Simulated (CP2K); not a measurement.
# Core excitations of p-benzoquinone at the O K edge

P-benzoquinone (C₆H₄O₂) as a free molecule: its O 1s excitations, computed by linear-response time-dependent DFT in CP2K (PBE with 45 % exact exchange, aug-cc-pVDZ basis) at a relaxed geometry; the core level is corrected by the GW2X method. Each line is drawn as a Gaussian of 0.4 eV full width. The dashed line marks the ionisation threshold.

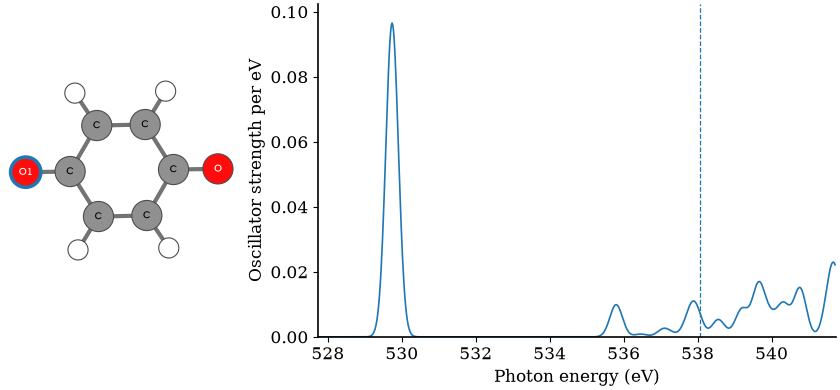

The first maximum lies at 529.7 eV, 8.3 eV below the threshold at 538.1 eV. O1 stands for two atoms with the same bonds; the curves are for one atom. Vibrations and relativity are left out; lines and thresholds can be off by up to about 3 eV. Above the threshold the continuum is cut into single lines by the finite basis, so their positions mean little.

Measured cost: 22 s on 4 threads of Arm Neoverse V1, shared host (CP2K, core-level spectrum, PBEh(45%), all-electron, C6H4O2, 12 atoms, basis aug-cc-pVDZ).
